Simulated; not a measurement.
# HClF2: one candidate of a structure search

Where does this trial cell of HClF2 go when cell and atoms are let free?

Method: DFT PBE+D3(BJ), scalar-relativistic, plane waves, PAW.

## Step 1: The structure to begin with

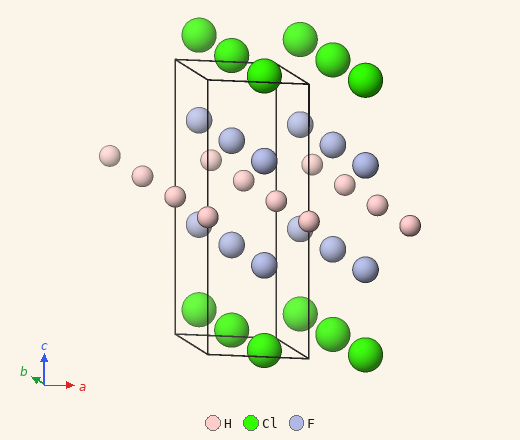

The starting structure, seen slightly off an axis (hydrogen pink, chlorine green, fluorine light blue). 2×3×1 cells are drawn. Atoms on the faces are drawn again on the opposite ones.

Structure file:

```cif
data_structure
_symmetry_space_group_name_H-M 'P 1'
_symmetry_Int_Tables_number 1
_cell_length_a 2.8557
_cell_length_b 2.8557
_cell_length_c 7.7618
_cell_angle_alpha 90.000
_cell_angle_beta 90.000
_cell_angle_gamma 120.000
_cell_volume 54.82
loop_
_atom_site_label
_atom_site_type_symbol
_atom_site_fract_x
_atom_site_fract_y
_atom_site_fract_z
_atom_site_occupancy
H1 H 0.00000 0.00000 0.50000 1
Cl1 Cl 0.66667 0.33333 0.00000 1
F1 F 0.66667 0.33333 0.31000 1
F2 F 0.66667 0.33333 0.69000 1
```

The cell is invented: species swapped into a database cell of TaPbSe2 (P-6m2, No. 187), with H on the Ta sites, Cl on the Pb sites and F on the Se sites. Lengths come from tabulated atomic sizes and are only a guess.

## Step 2: The guess as it stands, on a coarse mesh

File input.yaml:

```yaml
crystal:
  lattice:
    - [2.85569235, 0.0, 0.0]
    - [-1.42784618, 2.47310212, 0.0]
    - [0.0, 0.0, 7.76183845]
  atoms:
    - { symbol: H, position: [0.0, 0.0, 0.5] }
    - { symbol: Cl, position: [0.66666667, 0.33333333, 0.0] }
    - { symbol: F, position: [0.66666667, 0.33333333, 0.31] }
    - { symbol: F, position: [0.66666667, 0.33333333, 0.69] }
basis:
  ecutwfc: 420
kpoints:
  mp_grid: { grid: [6, 6, 2] }
hamiltonian:
  xc: pbe
  dispersion: d3bj
scf:
  occupations: { method: gaussian, width: 0.1 }
  lower_state_search: "off"
output:
  forces: true
  stress: true
  eigenvalues: true
```

The run is started by

```sh
$ dft run input.yaml --threads 1 --pin off --max-ram 2560MiB --backend cpu --events-out ev --progress --plain --runs-dir out
```

The log of the run (excerpt; [...] marks lines left out):

```text
Warning: RAYON_NUM_THREADS=1 ignored (pool sized by the plan → 1); use --threads N
[...]
Pseudopotentials: kind: paw
Pseudopotential: H, paw, valence charge 1, recommended cutoff 420 eV (normal), H.paw
Pseudopotential: Cl, paw, valence charge 7, recommended cutoff 420 eV (normal), Cl.paw
Pseudopotential: F, paw, valence charge 7, recommended cutoff 420 eV (normal), F.paw
Functional definition: PBE
[...]
Crystal: 4 atoms, lattice volume = 54.817 Å³
Basis set: ecut = 420 eV, 1069 PW (Γ), exchange–correlation on 40×40×108 points (8 copies of the dense FFT grid, shifted against one another)
Bands: 15, of which v1, the nominal top of the filled ones, is band 11 counted from 1 (10 counted from 0)
Symmetry: 12 space group operations
[...]
E sigma→0 (E₀):  -2704.897782 eV
Entropy (-TS):   -0.019529 eV (-4.882 meV/atom)
Fermi energy:    -0.188247 eV
[...]
--- Forces (eV/Å), atoms counted from 1 ---
  atom   1  H      0.00000000     0.00000000     0.00000000
  atom   2  Cl    -0.00000000    -0.00000000     0.00000000
  atom   3  F      0.00000000     0.00000000     0.60471113
  atom   4  F      0.00000000     0.00000000    -0.60471113
[...]
--- Stress (GPa, compression-positive) ---
       -1.616268       0.000000      -0.000000
        0.000000      -1.616268      -0.000000
       -0.000000      -0.000000     -29.680547
  P = ⅓ Tr σ = -10.9710 GPa (-109.710 kbar)
--- Band table (eV; the first three rows and the last of 14) ---
  k-point 0: bands = ["-20.5705", "-20.4307", "-15.9148", "-4.3597", "-3.7582", "-0.6216", "-0.6216", "-0.5263", "-0.5263", "-0.3338", "0.8531", "0.8531", "1.2640", "10.9928", "11.6395"]
[...]
```

Wall time 1.1 s (1 thread of Arm Neoverse V2, shared host); peak memory 0.28 GiB.

From the probe: pressure -11.0 GPa, largest force 0.60 eV/Å, gap on this mesh none (metal). A cheap, loose relaxation comes first.

## Step 3: Spin check on a coarse mesh

Changes to input.yaml since step 2:

```diff
@@ -8,4 +8,4 @@
     - { symbol: Cl, position: [0.66666667, 0.33333333, 0.0] }
-    - { symbol: F, position: [0.66666667, 0.33333333, 0.31] }
-    - { symbol: F, position: [0.66666667, 0.33333333, 0.69] }
+    - { symbol: F, position: [0.66666667, 0.33333333, 0.31], spin: 1.0 }
+    - { symbol: F, position: [0.66666667, 0.33333333, 0.69], spin: 1.0 }
 basis:
@@ -24 +24,4 @@
   eigenvalues: true
+  populations: true
+magnetization:
+  spin_polarized: true
```

The run is started by

```sh
$ dft run input.yaml --threads 1 --pin off --max-ram 2560MiB --backend cpu --events-out ev --progress --plain --runs-dir out
```

The log of the run (excerpt; [...] marks lines left out):

```text
[...]
SCF converged after 28 iterations
Magnetization: 0.2545 μB (11.1272 up, 10.8728 down)
Absolute magnetization: 0.2820 μB (∫|ρ↑−ρ↓|, with the PAW one-centre terms)
Spin contamination: 0.0016 ħ² per cell (⟨S²⟩ above its minimum at these occupations)
[...]
--- Band table (eV; the first three rows and the last of 28) ---
  k-point 0 ↑: bands = ["-20.6173", "-20.4778", "-16.0023", "-4.4493", "-3.7953", "-0.6517", "-0.6517", "-0.5548", "-0.5548", "-0.4366", "0.7738", "0.7738", "1.2657", "10.9529", "11.6241", "12.3043"]
[...]
--- Löwdin populations: 4 sites ---
  site symbol       q [e]    m [muB]
     0      H      0.5818    -0.0140
     1     Cl      6.6815     0.1572
     2      F      7.3410     0.0557
     3      F      7.3410     0.0557
  spilling = 0.002487 (of n_electrons = 22.000000)
```

Wall time 5.5 s (1 thread of Arm Neoverse V2, shared host); peak memory 0.28 GiB.

Per atom:

| atom | moment in the atom's sphere (μB) | Löwdin electrons |
| --- | --- | --- |
| H1 | -0.01 | 0.58 |
| Cl2 | 0.13 | 6.68 |
| F3 | 0.05 | 7.34 |
| F4 | 0.05 | 7.34 |

The same cell is solved with trial moments on F. The largest site moment that stays is 0.13 μB and the cell's total 0.25 μB. The workflow keeps spin only above 0.25 μB on a site, so the next run goes without spin.

(Part 1 of 3 ends here.)
